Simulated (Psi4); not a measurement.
# PF3: frequency calculation (part 1 of 3)

The run: frequency calculation of PF3. Method and program: HF/def2-TZVPD, RHF (Psi4 1.11).

The geometry comes from this level: GFN2-xTB.

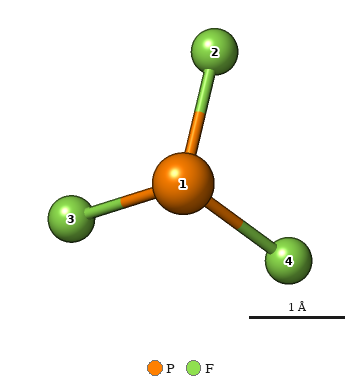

Fig. 1: The input geometry (ball-and-stick view, seen on its broad side; atoms are numbered from 1 in the order of the input). Bond lengths as drawn: F–P 1.60 Å.

## Summary

```json
{"quantity": "outcome", "value": "converged"}
{"quantity": "total energy", "value": "−639.312899 hartree"}
{"quantity": "basis functions", "value": "163"}
{"quantity": "HOMO", "value": "−13.23 eV"}
{"quantity": "LUMO", "value": "2.00 eV"}
{"quantity": "zero-point energy", "value": "0.009614 hartree"}
{"quantity": "dipole moment", "value": "1.88 D"}
{"quantity": "wavenumbers, lowest and highest", "value": "122 and 861 cm⁻¹"}
{"quantity": "hardware", "value": "1 thread of Intel Xeon (Sapphire Rapids), 16 GiB of memory available, shared host"}
{"quantity": "wall time", "value": "2.5 min"}
{"quantity": "peak memory", "value": "0.47 GiB"}
```

## Notes

Also noted for this run: frequencies away from a stationary point.

## The input (run.py)
```python
import psi4

psi4.set_memory(1600000000)
psi4.set_num_threads(1)
psi4.set_output_file('run.log', False)

with open('f3p.xyz') as f:
    atoms = ''.join(f.readlines()[2:])
molecule = psi4.geometry('0 1\n' + atoms + '')

psi4.set_options({
    'basis': 'def2-TZVPD',
    'scf_type': 'mem_df',
    'rotational_symmetry_number': 3,
})

e, wfn = psi4.frequency('hf', return_wfn=True)
print('E =', round(e, 9))
print('wavenumbers / cm^-1:', wfn.frequencies().np.round(1))
for k in ('ZPVE', 'ENTHALPY', 'GIBBS FREE ENERGY'):
    print(f'{k}: {psi4.variable(k):.8f} Eh')
```

## File f3p.xyz
```
4
F3P
P     -0.004630     0.005090     0.642290
F      1.349610    -0.029560    -0.203150
F     -0.648490     1.180250    -0.228190
F     -0.696500    -1.155780    -0.210950
```

Launch command:
```bash
python run.py
```

## Log
```
:20:11:41,31 INFO     [psi4.driver.driver:647] Return gradient(): -639.3128994823323
:20:11:41,32 INFO     [psi4.driver.driver:648] [[-0.00020549  0.00085041  0.09168639]
 [ 0.02717123 -0.00083765 -0.03015051]
 [-0.01299039  0.02378346 -0.03089465]
 [-0.01397534 -0.02379622 -0.03064123]]
:20:11:41,34 INFO     [psi4.driver.driver:1485] Compute hessian(): method=hf, basis=def2-tzvpd, molecule=default, nre=189.19029821916445
  -0.07997389 -0.0570873  -0.05939935]
 [-0.00029428  0.3324035   0.00069746  0.00345304 -0.04611649 -0.00320815  0.05362033 -0.14420684  0.10275187
  -0.05677909 -0.14208016 -0.10024117]
 [-0.0019186   0.00069746  0.44786541  0.09109122 -0.00266798 -0.14802947 -0.04345577  0.0796494  -0.15134591
  -0.04571686 -0.07767888 -0.14849002]
 [-0.17856807  0.00345304  0.09109122  0.24765879 -0.00469017 -0.09629409 -0.03344872  0.02369431  0.00222791
  -0.035642   -0.02245718  0.00297496]
 [ 0.00365351 -0.04611649 -0.00266798 -0.00469017  0.0556346   0.00238692  0.02924035 -0.00591711 -0.00960969
  -0.02820369 -0.003601    0.00989075]
 [ 0.11750786 -0.00320815 -0.14802947 -0.09629409  0.00238692  0.10530432 -0.0108659  -0.00175637  0.02145326
  -0.01034786  0.00257761  0.0212719 ]
 [-0.07550059  0.05362033 -0.04345577 -0.03344872  0.02924035 -0.0108659   0.09890218 -0.07897242  0.04709891
   0.01004714 -0.00388825  0.00722276]
 [ 0.05372807 -0.14420684  0.0796494   0.02369431 -0.00591711 -0.00175637 -0.07897242  0.19953332 -0.08589999
   0.00155003 -0.04940937  0.00800696]
 [-0.05618991  0.10275187 -0.15134591  0.00222791 -0.00960969  0.02145326  0.04709891 -0.08589999  0.10838708
   0.00686309 -0.00724219  0.02150557]
 [-0.07997389 -0.05677909 -0.04571686 -0.035642   -0.02820369 -0.01034786  0.01004714  0.00155003  0.00686309
   0.10556875  0.08343274  0.04920162]
 [-0.0570873  -0.14208016 -0.07767888 -0.02245718 -0.003601    0.00257761 -0.00388825 -0.04940937 -0.00724219
   0.08343274  0.19509053  0.08234346]
 [-0.05939935 -0.10024117 -0.14849002  0.00297496  0.00989075  0.0212719   0.00722276  0.00800696  0.02150557
   0.04920162  0.08234346  0.10571255]]
rd: BASIS

         ---------------------------------------------------------
                                   SCF
                              RHF Reference
                        1 Threads,   1525 MiB Core
         ---------------------------------------------------------

  ==> Geometry <==

    Molecular point group: c1
    Full point group: C1

    Geometry (in Angstrom), charge = 0, multiplicity = 1:

       Center              X                  Y                   Z               Mass
    ------------   -----------------  -----------------  -----------------  -----------------
         P           -0.003997550916     0.004397090040     0.554854020056    30.973761998420
         F            1.350242449084    -0.030252909960    -0.290585979944    18.998403162730
         F           -0.647857550916     1.179557090040    -0.315625979944    18.998403162730
         F           -0.695867550916    -1.156472909960    -0.298385979944    18.998403162730

  Running in c1 symmetry.

  Rotational constants: A =      0.25338  B =      0.25318  C =      0.16260 [cm^-1]
  Rotational constants: A =   7596.04982  B =   7590.17019  C =   4874.58808 [MHz]
  Nuclear repulsion =  189.190298219164447

  Charge       = 0
  Multiplicity = 1
  Electrons    = 42
  Nalpha       = 21
  Nbeta        = 21

  ==> Algorithm <==

  SCF Algorithm Type is MEM_DF.
  DIIS enabled.
  MOM disabled.
  Fractional occupation disabled.
  Guess Type is SAD.
  Energy threshold   = 1.00e-08
  Density threshold  = 1.00e-08
  Integral threshold = 1.00e-12

  ==> Primary Basis <==

  Basis Set: DEF2-TZVPD
    Blend: DEF2-TZVPD
    Number of shells: 57
    Number of basis functions: 163
    Number of Cartesian functions: 187
    Spherical Harmonics?: true
    Max angular momentum: 3

   => Loading Basis Set <=

    Name: (DEF2-TZVPD AUX)
    Role: JKFIT
    Keyword: DF_BASIS_SCF

  ==> Integral Setup <==

  DFHelper Memory: AOs need 0.077 GiB; user supplied 1.118 GiB.
  SCF_SUBTYPE=INCORE selected. In-core MEM_DF algorithm will be used.
  Using in-core AOs.

  ==> MemDFJK: Density-Fitted J/K Matrices <==

    J tasked:                   Yes
    K tasked:                   Yes
    wK tasked:                   No
    Memory [MiB]:              1144
    Algorithm:                 Core
    Schwarz Cutoff:           1E-12
    Mask sparsity (%):       1.3173
    Fitting Condition:        1E-10

   => Auxiliary Basis Set <=

  Basis Set: (DEF2-TZVPD AUX)
    Blend: DEF2-UNIVERSAL-JKFIT
    Number of shells: 113
    Number of basis functions: 359
    Number of Cartesian functions: 434
    Spherical Harmonics?: true
    Max angular momentum: 4

  Minimum eigenvalue in the overlap matrix is 6.2327228027E-04.
  Reciprocal condition number of the overlap matrix is 8.2462887665E-05.
    Using symmetric orthogonalization.

  ==> Pre-Iterations <==

  SCF Guess: Superposition of Atomic Densities via on-the-fly atomic UHF (no occupation information).

   -------------------------
    Irrep   Nso     Nmo
   -------------------------
     A        163     163
   -------------------------
    Total     163     163
   -------------------------

  ==> Iterations <==

                           Total Energy        Delta E     RMS |[F,P]|

   @DF-RHF iter SAD:  -638.54060505630173   -6.38541e+02   0.00000e+00
   @DF-RHF iter   1:  -639.22799568680273   -6.87391e-01   3.06431e-03 DIIS/ADIIS
   @DF-RHF iter   2:  -639.28580160942306   -5.78059e-02   1.92506e-03 DIIS/ADIIS
   @DF-RHF iter   3:  -639.31229000885435   -2.64884e-02   1.99850e-04 DIIS/ADIIS
   @DF-RHF iter   4:  -639.31284035057513   -5.50342e-04   4.72169e-05 DIIS
   @DF-RHF iter   5:  -639.31289416351774   -5.38129e-05   1.20196e-05 DIIS
   @DF-RHF iter   6:  -639.31289903631205   -4.87279e-06   3.60170e-06 DIIS
   @DF-RHF iter   7:  -639.31289946648087   -4.30169e-07   7.09709e-07 DIIS
   @DF-RHF iter   8:  -639.31289948183883   -1.53580e-08   1.79087e-07 DIIS
   @DF-RHF iter   9:  -639.31289948227595   -4.37126e-10   7.56867e-08 DIIS
   @DF-RHF iter  10:  -639.31289948233234   -5.63887e-11   8.18376e-09 DIIS
  Energy and wave function converged.

  ==> Post-Iterations <==

    Orbital Energies [Eh]
    ---------------------

    Doubly Occupied:

       1A    -80.136035     2A    -26.334978     3A    -26.334669
       4A    -26.334532     5A     -7.658880     6A     -5.552211
       7A     -5.552203     8A     -5.549992     9A     -1.678928
      10A     -1.623579    11A     -1.623157    12A     -0.914442
      13A     -0.779329    14A     -0.779213    15A     -0.760335
      16A     -0.715133    17A     -0.715074    18A     -0.668467
      19A     -0.668270    20A     -0.656773    21A     -0.486088

    Virtual:

      22A      0.073540    23A      0.077358    24A      0.077400
      25A      0.110771    26A      0.130558    27A      0.130575
      28A      0.169687    29A      0.169756    30A      0.194545
      31A      0.194562    32A      0.195560    33A      0.233191
      34A      0.238083    35A      0.283280    36A      0.283288
      37A      0.296704    38A      0.296718    39A      0.345862
      40A      0.372980    41A      0.410507    42A      0.410566
      43A      0.487397    44A      0.506019    45A      0.506132
      46A      0.519047    47A      0.595597    48A      0.599075
      49A      0.599179    50A      0.624426    51A      0.651967
      52A      0.652024    53A      0.735130    54A      0.735170
      55A      0.739982    56A      0.770319    57A      0.782929
      58A      0.782981    59A      0.792503    60A      0.792547
      61A      0.823025    62A      0.874377    63A      0.874688
      64A      0.901846    65A      0.901969    66A      0.966965
      67A      1.078475    68A      1.078529    69A      1.088630
      70A      1.203789    71A      1.203880    72A      1.262792
      73A      1.262801    74A      1.286300    75A      1.314735
      76A      1.348137    77A      1.462058    78A      1.462145
      79A      1.518950    80A      1.519099    81A      1.619123
      82A      1.640140    83A      1.672614    84A      1.672759
      85A      1.776402    86A      1.869376    87A      1.869718
      88A      2.021312    89A      2.029127    90A      2.029274
      91A      2.214326    92A      2.439257    93A      2.439447
      94A      2.505871    95A      2.532803    96A      2.533094
      97A      2.584767    98A      2.585067    99A      2.605423
     100A      2.769273   101A      2.778074   102A      2.778368
     103A      2.964155   104A      2.993591   105A      3.052296
     106A      3.052514   107A      3.242283   108A      3.242350
     109A      3.895847   110A      3.929169   111A      3.932591
     112A      3.932696   113A      3.966148   114A      3.966469
     115A      4.273195   116A      4.353144   117A      4.353192
     118A      4.594947   119A      4.754615   120A      4.754760
     121A      7.299326   122A      7.314760   123A      7.315035
     124A      7.336884   125A      7.337238   126A      7.356976
     127A      7.360079   128A      7.360363   129A      7.363561
     130A      7.363841   131A      7.369127   132A      7.374717
     133A      7.412677   134A      7.412896   135A      7.444340
     136A      7.499263   137A      7.499409   138A      7.502878
     139A      7.527026   140A      7.572961   141A      7.573150
     142A      8.366302   143A      8.554032   144A      8.555610
     145A      9.033730   146A      9.035828   147A      9.036078
     148A      9.061454   149A      9.065024   150A      9.065211
     151A      9.125277   152A      9.133078   153A      9.133185
     154A      9.324931   155A      9.384071   156A      9.397408
     157A      9.397661   158A      9.579071   159A      9.579410
     160A     16.096795   161A     58.862185   162A     58.985831
     163A     58.986097

    Final Occupation by Irrep:
              A
    DOCC [    21 ]
    NA   [    21 ]
    NB   [    21 ]

  @DF-RHF Final Energy:  -639.31289948233234

   => Energetics <=

    Nuclear Repulsion Energy =            189.1902982191644469
    One-Electron Energy =               -1265.9618126001059863
    Two-Electron Energy =                 437.4586148986090848
    Total Energy =                       -639.3128994823323410

Computation Completed

Properties will be evaluated at   0.000000,   0.000000,   0.000000 [a0]

Properties computed using the SCF density matrix

 Multipole Moments:

 ------------------------------------------------------------------------------------
     Multipole            Electronic (a.u.)      Nuclear  (a.u.)        Total (a.u.)
 ------------------------------------------------------------------------------------

 L = 1.  Multiply by 2.5417464519 to convert [e a0] to [Debye]
 Dipole X            :         -0.0004911           -0.0024701           -0.0029613
 Dipole Y            :          0.0038058            0.0027170            0.0065228
 Dipole Z            :          0.3977288            0.3428508            0.7405796
 Magnitude           :                                                    0.7406143

 ------------------------------------------------------------------------------------

	total time  =          3 seconds =       0.05 minutes

         ------------------------------------------------------------
                                   SCF GRAD
         ------------------------------------------------------------

  ==> Geometry <==

    Molecular point group: c1
    Full point group: C1

    Geometry (in Angstrom), charge = 0, multiplicity = 1:

       Center              X                  Y                   Z               Mass
    ------------   -----------------  -----------------  -----------------  -----------------
         P           -0.003997550916     0.004397090040     0.554854020056    30.973761998420
         F            1.350242449084    -0.030252909960    -0.290585979944    18.998403162730
         F           -0.647857550916     1.179557090040    -0.315625979944    18.998403162730
         F           -0.695867550916    -1.156472909960    -0.298385979944    18.998403162730

  Nuclear repulsion =  189.190298219164447

  ==> Basis Set <==

  Basis Set: DEF2-TZVPD
    Blend: DEF2-TZVPD
    Number of shells: 57
    Number of basis functions: 163
    Number of Cartesian functions: 187
    Spherical Harmonics?: true
    Max angular momentum: 3

  ==> DFJKGrad: Density-Fitted SCF Gradients <==

    Gradient:                    1
    J tasked:                  Yes
    K tasked:                  Yes
    wK tasked:                  No
    Integrals threads:           1
    Memory [MiB]:             1144
    Schwarz Cutoff:          1E-12
    Fitting Condition:       1E-10

   => Auxiliary Basis Set <=

  Basis Set: (DEF2-TZVPD AUX)
    Blend: DEF2-UNIVERSAL-JKFIT
    Number of shells: 113
    Number of basis functions: 359
    Number of Cartesian functions: 434
    Spherical Harmonics?: true
    Max angular momentum: 4

  -Total Gradient:
     Atom            X                  Y                   Z
    ------   -----------------  -----------------  -----------------
       1       -0.000205493387     0.000850413516     0.091686393242
       2        0.027171227719    -0.000837653756    -0.030150511470
       3       -0.012990390196     0.023783458322    -0.030894650362
       4       -0.013975344137    -0.023796218084    -0.030641231406

	total time  =          2 seconds =       0.03 minutes

  Based on options and gradient (rms=3.35E-02), recommend projecting translations and not projecting rotations.
hessian() will perform analytic frequency computation.

   => Loading Basis Set <=

    Name: DEF2-TZVPD
    Role: ORBITAL
    Keyword: BASIS

         ---------------------------------------------------------
                                   SCF
                              RHF Reference
                        1 Threads,   1525 MiB Core
         ---------------------------------------------------------

  ==> Geometry <==

    Molecular point group: c1
    Full point group: C1

    Geometry (in Angstrom), charge = 0, multiplicity = 1:

       Center              X                  Y                   Z               Mass
    ------------   -----------------  -----------------  -----------------  -----------------
         P           -0.003997550916     0.004397090040     0.554854020056    30.973761998420
         F            1.350242449084    -0.030252909960    -0.290585979944    18.998403162730
         F           -0.647857550916     1.179557090040    -0.315625979944    18.998403162730
         F           -0.695867550916    -1.156472909960    -0.298385979944    18.998403162730

  Running in c1 symmetry.

  Rotational constants: A =      0.25338  B =      0.25318  C =      0.16260 [cm^-1]
  Rotational constants: A =   7596.04982  B =   7590.17019  C =   4874.58808 [MHz]
  Nuclear repulsion =  189.190298219164447

  Charge       = 0
  Multiplicity = 1
  Electrons    = 42
  Nalpha       = 21
  Nbeta        = 21

  ==> Algorithm <==

  SCF Algorithm Type is MEM_DF.
  DIIS enabled.
  MOM disabled.
  Fractional occupation disabled.
  Guess Type is SAD.
  Energy threshold   = 1.00e-08
  Density threshold  = 1.00e-08
  Integral threshold = 1.00e-12

  ==> Primary Basis <==

  Basis Set: DEF2-TZVPD
    Blend: DEF2-TZVPD
    Number of shells: 57
    Number of basis functions: 163
    Number of Cartesian functions: 187
    Spherical Harmonics?: true
    Max angular momentum: 3

   => Loading Basis Set <=

    Name: (DEF2-TZVPD AUX)
    Role: JKFIT
    Keyword: DF_BASIS_SCF

  ==> Integral Setup <==

  DFHelper Memory: AOs need 0.077 GiB; user supplied 1.118 GiB.
  SCF_SUBTYPE=INCORE selected. In-core MEM_DF algorithm will be used.
  Using in-core AOs.

  ==> MemDFJK: Density-Fitted J/K Matrices <==

    J tasked:                   Yes
    K tasked:                   Yes
    wK tasked:                   No
    Memory [MiB]:              1144
    Algorithm:                 Core
    Schwarz Cutoff:           1E-12
    Mask sparsity (%):       1.3173
    Fitting Condition:        1E-10

   => Auxiliary Basis Set <=

  Basis Set: (DEF2-TZVPD AUX)
    Blend: DEF2-UNIVERSAL-JKFIT
    Number of shells: 113
    Number of basis functions: 359
    Number of Cartesian functions: 434
    Spherical Harmonics?: true
    Max angular momentum: 4

  Minimum eigenvalue in the overlap matrix is 6.2327228027E-04.
  Reciprocal condition number of the overlap matrix is 8.2462887665E-05.
    Using symmetric orthogonalization.

  ==> Pre-Iterations <==

  SCF Guess: Superposition of Atomic Densities via on-the-fly atomic UHF (no occupation information).

   -------------------------
    Irrep   Nso     Nmo
   -------------------------
     A        163     163
   -------------------------
    Total     163     163
   -------------------------

  ==> Iterations <==

                           Total Energy        Delta E     RMS |[F,P]|
```
